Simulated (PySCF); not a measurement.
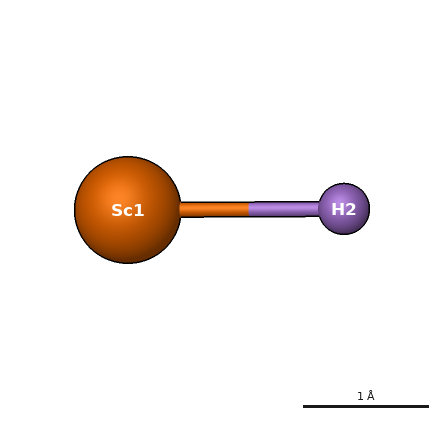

Numbered structure. The species is neutral and a spin singlet. Computed geometry: PBE0-D3(BJ)/def2-TZVP optimisation. No frequency run is at hand to confirm it as a minimum.

Which atoms are bonded, and how long are the bonds?

| bond | length (Å) |
| --- | --- |
| Sc1–H2 | 1.747 |

Timing: the PBE0-D3(BJ)/def2-TZVP geometry optimisation behind this (2 atoms in its input) took 3.2 s (wall time) on one thread of Intel Xeon 6975P-C, with a peak memory of 0.27 GiB. The host was shared with other jobs.
